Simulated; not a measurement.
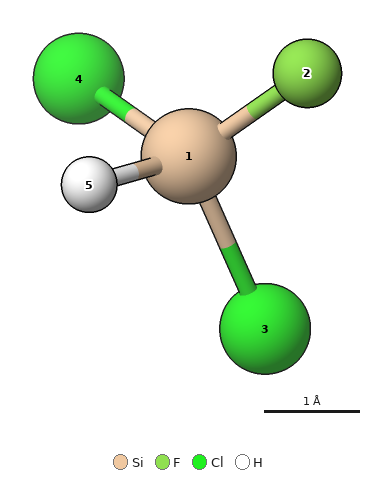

**Figure 1.** The input geometry (ball-and-stick view, seen at a tilt; atoms are numbered from 1 in the order of the input). Bond lengths as drawn: Cl–Si 2.15 to 2.19 Å, F–Si 1.68 Å and H–Si 1.50 Å.

## Molecular dynamics of SiHCl2F (part 1 of 2)

The run: molecular dynamics of SiHCl2F. Method and program: RKS BLYP/6-31G.

It belongs to a series of runs on one base structure; here: dynamics from the last frame of an earlier run. Figures and captions count atoms from 1; the log counts them from 0 in places.

**Input**
```yaml
crystal:
  periodic: [false, false, false]
  atoms:
    - { symbol: Si, position_ang: [-0.021769, 0.018807, 0.074937] }
    - { symbol: F, position_ang: [0.08105, -0.150565, 1.741154] }
    - { symbol: Cl, position_ang: [1.965043, 0.061132, -0.734227] }
    - { symbol: Cl, position_ang: [-0.960555, 1.779478, -0.829889] }
    - { symbol: H, position_ang: [-0.806151, -1.125096, -0.498316] }
basis:
  gaussian: { orbitals: "6-31G" }
hamiltonian:
  xc: blyp
md:
  timestep: 0.5
  n_steps: 100
  ensemble: nve
  temperature: 400.0
  initial_velocities: maxwell_boltzmann
  seed: 42916
```

Run as:
```bash
dft run input.yaml --threads 1 --pin off --max-ram 2048MiB --backend cpu --events-out ev --progress --plain --runs-dir out
```

**Log**
```
Engine: dft, aarch64-unknown-linux-gnu
Functional definition: BLYP
  parameter beta = 0.0042
  parameter a = 0.04918
  parameter b = 0.132
  parameter c = 0.2533
  parameter d = 0.349
  exchange = b88_x(beta = beta)
  correlation = lyp_c(a = a, b = b, c = c, d = d)
576 factors; integrals over basis functions are off by at most 1.3e-4 eV
mean field evaluation 1: about -35652.1169 eV, gradient 3.6e1 eV
mean field evaluation 2: about -35639.7531 eV, gradient 9.3e1 eV
mean field evaluation 4: about -35654.9139 eV, gradient 4.2e0 eV
mean field evaluation 8: about -35654.9620 eV, gradient 1.1e-1 eV
mean field -35654.96201136 eV, -1310.2956861163 hartree, gradient 3.4e-5 eV, S^2 0.000000; 0 other end points of the search recorded, 0 dependent functions left out
the calculation of the forces begins
reference -35654.96232103 eV, -1310.2956974963 hartree; 29, 29 occupied and 21, 21 virtual orbitals, 576 factors
md step     0: t =     0.00 fs  T =   400.0 K  F+E_penalty+E_count = -35654.96201136 eV  E_kin = 0.155112 eV  conserved = -35654.80689936 eV  (22 SCF iters)
these checks for a lower state are left out or cut short: starts, cluster_reference, orbital_swaps, neighbouring_geometries, increment
576 factors; integrals over basis functions are off by at most 1.2e-4 eV
mean field evaluation 16: about -35654.9610 eV, gradient 6.7e-4 eV
mean field -35654.95885894 eV, -1310.2955702668 hartree, gradient 8.9e-6 eV, S^2 0.000000; 0 other end points of the search recorded, 0 dependent functions left out
the calculation of the forces begins
reference -35654.95916860 eV, -1310.2955816466 hartree; 29, 29 occupied and 21, 21 virtual orbitals, 576 factors
md step     1: t =     0.50 fs  T =   391.9 K  F+E_penalty+E_count = -35654.95885894 eV  E_kin = 0.151963 eV  conserved = -35654.80689597 eV  (26 SCF iters)
[... from here on the SCF iterations and repeated set-up lines of each step are left out, up to the last step ...]
md step     2: t =     1.00 fs  T =   375.0 K  F+E_penalty+E_count = -35654.95227890 eV  E_kin = 0.145420 eV  conserved = -35654.80685882 eV  (26 SCF iters)
md step     3: t =     1.50 fs  T =   350.9 K  F+E_penalty+E_count = -35654.94286381 eV  E_kin = 0.136074 eV  conserved = -35654.80679022 eV  (27 SCF iters)
md step     4: t =     2.00 fs  T =   322.3 K  F+E_penalty+E_count = -35654.93169252 eV  E_kin = 0.124992 eV  conserved = -35654.80670089 eV  (27 SCF iters)
md step     5: t =     2.50 fs  T =   292.8 K  F+E_penalty+E_count = -35654.92016027 eV  E_kin = 0.113551 eV  conserved = -35654.80660887 eV  (27 SCF iters)
md step     6: t =     3.00 fs  T =   266.1 K  F+E_penalty+E_count = -35654.90970336 eV  E_kin = 0.103169 eV  conserved = -35654.80653402 eV  (22 SCF iters)
md step     7: t =     3.50 fs  T =   245.0 K  F+E_penalty+E_count = -35654.90148613 eV  E_kin = 0.094993 eV  conserved = -35654.80649341 eV  (21 SCF iters)
md step     8: t =     4.00 fs  T =   231.2 K  F+E_penalty+E_count = -35654.89613796 eV  E_kin = 0.089642 eV  conserved = -35654.80649601 eV  (21 SCF iters)
md step     9: t =     4.50 fs  T =   224.6 K  F+E_penalty+E_count = -35654.89362398 eV  E_kin = 0.087086 eV  conserved = -35654.80653751 eV  (22 SCF iters)
md step    10: t =     5.00 fs  T =   223.6 K  F+E_penalty+E_count = -35654.89329972 eV  E_kin = 0.086695 eV  conserved = -35654.80660491 eV  (21 SCF iters)
md step    11: t =     5.50 fs  T =   225.5 K  F+E_penalty+E_count = -35654.89411627 eV  E_kin = 0.087438 eV  conserved = -35654.80667839 eV  (22 SCF iters)
md step    12: t =     6.00 fs  T =   227.4 K  F+E_penalty+E_count = -35654.89491410 eV  E_kin = 0.088174 eV  conserved = -35654.80674049 eV  (26 SCF iters)
md step    13: t =     6.50 fs  T =   226.7 K  F+E_penalty+E_count = -35654.89470166 eV  E_kin = 0.087924 eV  conserved = -35654.80677807 eV  (26 SCF iters)
md step    14: t =     7.00 fs  T =   222.0 K  F+E_penalty+E_count = -35654.89285701 eV  E_kin = 0.086071 eV  conserved = -35654.80678626 eV  (26 SCF iters)
md step    15: t =     7.50 fs  T =   212.6 K  F+E_penalty+E_count = -35654.88921245 eV  E_kin = 0.082446 eV  conserved = -35654.80676691 eV  (26 SCF iters)
md step    16: t =     8.00 fs  T =   199.4 K  F+E_penalty+E_count = -35654.88403357 eV  E_kin = 0.077307 eV  conserved = -35654.80672658 eV  (25 SCF iters)
md step    17: t =     8.50 fs  T =   183.7 K  F+E_penalty+E_count = -35654.87792290 eV  E_kin = 0.071249 eV  conserved = -35654.80667389 eV  (25 SCF iters)
md step    18: t =     9.00 fs  T =   167.8 K  F+E_penalty+E_count = -35654.87168714 eV  E_kin = 0.065069 eV  conserved = -35654.80661781 eV  (23 SCF iters)
md step    19: t =     9.50 fs  T =   153.8 K  F+E_penalty+E_count = -35654.86619885 eV  E_kin = 0.059633 eV  conserved = -35654.80656581 eV  (21 SCF iters)
md step    20: t =    10.00 fs  T =   143.8 K  F+E_penalty+E_count = -35654.86227529 eV  E_kin = 0.055752 eV  conserved = -35654.80652378 eV  (21 SCF iters)
md step    21: t =    10.50 fs  T =   139.5 K  F+E_penalty+E_count = -35654.86058231 eV  E_kin = 0.054087 eV  conserved = -35654.80649524 eV  (20 SCF iters)
md step    22: t =    11.00 fs  T =   142.1 K  F+E_penalty+E_count = -35654.86156908 eV  E_kin = 0.055086 eV  conserved = -35654.80648336 eV  (21 SCF iters)
md step    23: t =    11.50 fs  T =   152.0 K  F+E_penalty+E_count = -35654.86542511 eV  E_kin = 0.058936 eV  conserved = -35654.80648867 eV  (21 SCF iters)
md step    24: t =    12.00 fs  T =   169.1 K  F+E_penalty+E_count = -35654.87206538 eV  E_kin = 0.065555 eV  conserved = -35654.80651083 eV  (20 SCF iters)
md step    25: t =    12.50 fs  T =   192.3 K  F+E_penalty+E_count = -35654.88113582 eV  E_kin = 0.074587 eV  conserved = -35654.80654861 eV  (21 SCF iters)
md step    26: t =    13.00 fs  T =   220.3 K  F+E_penalty+E_count = -35654.89203953 eV  E_kin = 0.085442 eV  conserved = -35654.80659800 eV  (21 SCF iters)
md step    27: t =    13.50 fs  T =   251.0 K  F+E_penalty+E_count = -35654.90399127 eV  E_kin = 0.097337 eV  conserved = -35654.80665465 eV  (22 SCF iters)
md step    28: t =    14.00 fs  T =   282.1 K  F+E_penalty+E_count = -35654.91609369 eV  E_kin = 0.109382 eV  conserved = -35654.80671214 eV  (26 SCF iters)
md step    29: t =    14.50 fs  T =   311.2 K  F+E_penalty+E_count = -35654.92744166 eV  E_kin = 0.120679 eV  conserved = -35654.80676270 eV  (26 SCF iters)
md step    30: t =    15.00 fs  T =   336.4 K  F+E_penalty+E_count = -35654.93724609 eV  E_kin = 0.130448 eV  conserved = -35654.80679786 eV  (25 SCF iters)
md step    31: t =    15.50 fs  T =   356.3 K  F+E_penalty+E_count = -35654.94496500 eV  E_kin = 0.138155 eV  conserved = -35654.80681011 eV  (25 SCF iters)
md step    32: t =    16.00 fs  T =   370.4 K  F+E_penalty+E_count = -35654.95041700 eV  E_kin = 0.143622 eV  conserved = -35654.80679501 eV  (26 SCF iters)
md step    33: t =    16.50 fs  T =   379.3 K  F+E_penalty+E_count = -35654.95384588 eV  E_kin = 0.147093 eV  conserved = -35654.80675326 eV  (26 SCF iters)
md step    34: t =    17.00 fs  T =   384.8 K  F+E_penalty+E_count = -35654.95590408 eV  E_kin = 0.149212 eV  conserved = -35654.80669220 eV  (25 SCF iters)
md step    35: t =    17.50 fs  T =   389.2 K  F+E_penalty+E_count = -35654.95753607 eV  E_kin = 0.150910 eV  conserved = -35654.80662570 eV  (26 SCF iters)
md step    36: t =    18.00 fs  T =   395.1 K  F+E_penalty+E_count = -35654.95976820 eV  E_kin = 0.153198 eV  conserved = -35654.80657009 eV  (25 SCF iters)
md step    37: t =    18.50 fs  T =   404.6 K  F+E_penalty+E_count = -35654.96345279 eV  E_kin = 0.156912 eV  conserved = -35654.80654069 eV  (22 SCF iters)
md step    38: t =    19.00 fs  T =   419.0 K  F+E_penalty+E_count = -35654.96903502 eV  E_kin = 0.162488 eV  conserved = -35654.80654696 eV  (23 SCF iters)
md step    39: t =    19.50 fs  T =   438.0 K  F+E_penalty+E_count = -35654.97641692 eV  E_kin = 0.169829 eV  conserved = -35654.80658765 eV  (22 SCF iters)
md step    40: t =    20.00 fs  T =   459.8 K  F+E_penalty+E_count = -35654.98497042 eV  E_kin = 0.178318 eV  conserved = -35654.80665259 eV  (22 SCF iters)
md step    41: t =    20.50 fs  T =   482.1 K  F+E_penalty+E_count = -35654.99369115 eV  E_kin = 0.186965 eV  conserved = -35654.80672644 eV  (26 SCF iters)
md step    42: t =    21.00 fs  T =   502.0 K  F+E_penalty+E_count = -35655.00144026 eV  E_kin = 0.194648 eV  conserved = -35654.80679200 eV  (26 SCF iters)
md step    43: t =    21.50 fs  T =   516.7 K  F+E_penalty+E_count = -35655.00720301 eV  E_kin = 0.200367 eV  conserved = -35654.80683643 eV  (26 SCF iters)
md step    44: t =    22.00 fs  T =   524.6 K  F+E_penalty+E_count = -35655.01028841 eV  E_kin = 0.203435 eV  conserved = -35654.80685316 eV  (26 SCF iters)
md step    45: t =    22.50 fs  T =   525.0 K  F+E_penalty+E_count = -35655.01043382 eV  E_kin = 0.203592 eV  conserved = -35654.80684206 eV  (26 SCF iters)
md step    46: t =    23.00 fs  T =   518.3 K  F+E_penalty+E_count = -35655.00780981 eV  E_kin = 0.201001 eV  conserved = -35654.80680832 eV  (26 SCF iters)
md step    47: t =    23.50 fs  T =   505.9 K  F+E_penalty+E_count = -35655.00294637 eV  E_kin = 0.196187 eV  conserved = -35654.80675944 eV  (25 SCF iters)
md step    48: t =    24.00 fs  T =   489.7 K  F+E_penalty+E_count = -35654.99661578 eV  E_kin = 0.189912 eV  conserved = -35654.80670385 eV  (25 SCF iters)
md step    49: t =    24.50 fs  T =   472.1 K  F+E_penalty+E_count = -35654.98970114 eV  E_kin = 0.183052 eV  conserved = -35654.80664926 eV  (25 SCF iters)
md step    50: t =    25.00 fs  T =   455.1 K  F+E_penalty+E_count = -35654.98307386 eV  E_kin = 0.176472 eV  conserved = -35654.80660158 eV  (22 SCF iters)
md step    51: t =    25.50 fs  T =   440.8 K  F+E_penalty+E_count = -35654.97749418 eV  E_kin = 0.170928 eV  conserved = -35654.80656588 eV  (22 SCF iters)
md step    52: t =    26.00 fs  T =   430.6 K  F+E_penalty+E_count = -35654.97353504 eV  E_kin = 0.166990 eV  conserved = -35654.80654497 eV  (21 SCF iters)
md step    53: t =    26.50 fs  T =   425.5 K  F+E_penalty+E_count = -35654.97153370 eV  E_kin = 0.164993 eV  conserved = -35654.80654021 eV  (22 SCF iters)
md step    54: t =    27.00 fs  T =   425.5 K  F+E_penalty+E_count = -35654.97156593 eV  E_kin = 0.165014 eV  conserved = -35654.80655195 eV  (22 SCF iters)
md step    55: t =    27.50 fs  T =   430.3 K  F+E_penalty+E_count = -35654.97344088 eV  E_kin = 0.166862 eV  conserved = -35654.80657925 eV  (22 SCF iters)
md step    56: t =    28.00 fs  T =   438.6 K  F+E_penalty+E_count = -35654.97671730 eV  E_kin = 0.170097 eV  conserved = -35654.80662035 eV  (22 SCF iters)
md step    57: t =    28.50 fs  T =   448.9 K  F+E_penalty+E_count = -35654.98073998 eV  E_kin = 0.174069 eV  conserved = -35654.80667100 eV  (22 SCF iters)
md step    58: t =    29.00 fs  T =   459.0 K  F+E_penalty+E_count = -35654.98470398 eV  E_kin = 0.177978 eV  conserved = -35654.80672592 eV  (24 SCF iters)
md step    59: t =    29.50 fs  T =   466.7 K  F+E_penalty+E_count = -35654.98774392 eV  E_kin = 0.180966 eV  conserved = -35654.80677824 eV  (26 SCF iters)
md step    60: t =    30.00 fs  T =   469.9 K  F+E_penalty+E_count = -35654.98904914 eV  E_kin = 0.182230 eV  conserved = -35654.80681902 eV  (26 SCF iters)
md step    61: t =    30.50 fs  T =   467.2 K  F+E_penalty+E_count = -35654.98800028 eV  E_kin = 0.181160 eV  conserved = -35654.80683984 eV  (25 SCF iters)
md step    62: t =    31.00 fs  T =   457.7 K  F+E_penalty+E_count = -35654.98430486 eV  E_kin = 0.177471 eV  conserved = -35654.80683359 eV  (25 SCF iters)
md step    63: t =    31.50 fs  T =   441.8 K  F+E_penalty+E_count = -35654.97810616 eV  E_kin = 0.171310 eV  conserved = -35654.80679610 eV  (26 SCF iters)
md step    64: t =    32.00 fs  T =   421.1 K  F+E_penalty+E_count = -35654.97003170 eV  E_kin = 0.163301 eV  conserved = -35654.80673054 eV  (27 SCF iters)
md step    65: t =    32.50 fs  T =   398.4 K  F+E_penalty+E_count = -35654.96114057 eV  E_kin = 0.154493 eV  conserved = -35654.80664721 eV  (27 SCF iters)
md step    66: t =    33.00 fs  T =   377.0 K  F+E_penalty+E_count = -35654.95275888 eV  E_kin = 0.146196 eV  conserved = -35654.80656311 eV  (22 SCF iters)
md step    67: t =    33.50 fs  T =   360.3 K  F+E_penalty+E_count = -35654.94621739 eV  E_kin = 0.139721 eV  conserved = -35654.80649687 eV  (21 SCF iters)
md step    68: t =    34.00 fs  T =   350.9 K  F+E_penalty+E_count = -35654.94255510 eV  E_kin = 0.136090 eV  conserved = -35654.80646517 eV  (22 SCF iters)
md step    69: t =    34.50 fs  T =   350.2 K  F+E_penalty+E_count = -35654.94226757 eV  E_kin = 0.135792 eV  conserved = -35654.80647589 eV  (22 SCF iters)
md step    70: t =    35.00 fs  T =   357.6 K  F+E_penalty+E_count = -35654.94518660 eV  E_kin = 0.138661 eV  conserved = -35654.80652542 eV  (21 SCF iters)
md step    71: t =    35.50 fs  T =   371.2 K  F+E_penalty+E_count = -35654.95053245 eV  E_kin = 0.143932 eV  conserved = -35654.80660084 eV  (22 SCF iters)
md step    72: t =    36.00 fs  T =   387.9 K  F+E_penalty+E_count = -35654.95711697 eV  E_kin = 0.150434 eV  conserved = -35654.80668278 eV  (22 SCF iters)
md step    73: t =    36.50 fs  T =   404.6 K  F+E_penalty+E_count = -35654.96363473 eV  E_kin = 0.156881 eV  conserved = -35654.80675330 eV  (27 SCF iters)
md step    74: t =    37.00 fs  T =   418.1 K  F+E_penalty+E_count = -35654.96894666 eV  E_kin = 0.162147 eV  conserved = -35654.80679957 eV  (27 SCF iters)
md step    75: t =    37.50 fs  T =   426.7 K  F+E_penalty+E_count = -35654.97228735 eV  E_kin = 0.165472 eV  conserved = -35654.80681560 eV  (27 SCF iters)
md step    76: t =    38.00 fs  T =   429.5 K  F+E_penalty+E_count = -35654.97336167 eV  E_kin = 0.166559 eV  conserved = -35654.80680273 eV  (27 SCF iters)
md step    77: t =    38.50 fs  T =   427.0 K  F+E_penalty+E_count = -35654.97233178 eV  E_kin = 0.165565 eV  conserved = -35654.80676707 eV  (26 SCF iters)
md step    78: t =    39.00 fs  T =   420.4 K  F+E_penalty+E_count = -35654.96972638 eV  E_kin = 0.163009 eV  conserved = -35654.80671735 eV  (23 SCF iters)
md step    79: t =    39.50 fs  T =   411.7 K  F+E_penalty+E_count = -35654.96630797 eV  E_kin = 0.159646 eV  conserved = -35654.80666243 eV  (26 SCF iters)
md step    80: t =    40.00 fs  T =   403.1 K  F+E_penalty+E_count = -35654.96293260 eV  E_kin = 0.156322 eV  conserved = -35654.80661017 eV  (21 SCF iters)
md step    81: t =    40.50 fs  T =   396.8 K  F+E_penalty+E_count = -35654.96042364 eV  E_kin = 0.153857 eV  conserved = -35654.80656703 eV  (21 SCF iters)
md step    82: t =    41.00 fs  T =   394.4 K  F+E_penalty+E_count = -35654.95946930 eV  E_kin = 0.152933 eV  conserved = -35654.80653639 eV  (22 SCF iters)
md step    83: t =    41.50 fs  T =   397.2 K  F+E_penalty+E_count = -35654.96055373 eV  E_kin = 0.154031 eV  conserved = -35654.80652230 eV  (22 SCF iters)
md step    84: t =    42.00 fs  T =   405.9 K  F+E_penalty+E_count = -35654.96390740 eV  E_kin = 0.157382 eV  conserved = -35654.80652516 eV  (20 SCF iters)
md step    85: t =    42.50 fs  T =   420.2 K  F+E_penalty+E_count = -35654.96948938 eV  E_kin = 0.162944 eV  conserved = -35654.80654496 eV  (22 SCF iters)
md step    86: t =    43.00 fs  T =   439.4 K  F+E_penalty+E_count = -35654.97698724 eV  E_kin = 0.170407 eV  conserved = -35654.80657984 eV  (22 SCF iters)
md step    87: t =    43.50 fs  T =   462.2 K  F+E_penalty+E_count = -35654.98584215 eV  E_kin = 0.179214 eV  conserved = -35654.80662780 eV  (22 SCF iters)
md step    88: t =    44.00 fs  T =   486.4 K  F+E_penalty+E_count = -35654.99529237 eV  E_kin = 0.188609 eV  conserved = -35654.80668368 eV  (27 SCF iters)
md step    89: t =    44.50 fs  T =   509.8 K  F+E_penalty+E_count = -35655.00444762 eV  E_kin = 0.197706 eV  conserved = -35654.80674201 eV  (26 SCF iters)
md step    90: t =    45.00 fs  T =   530.2 K  F+E_penalty+E_count = -35655.01238409 eV  E_kin = 0.205590 eV  conserved = -35654.80679448 eV  (27 SCF iters)
```

Timing: the BLYP/6-31G dynamics run behind this (5 atoms in its input) took 2.5 min on one thread of Arm Neoverse V2, with a peak memory of 0.087 GiB. The host was shared, so the time is rough. The program was a development build.
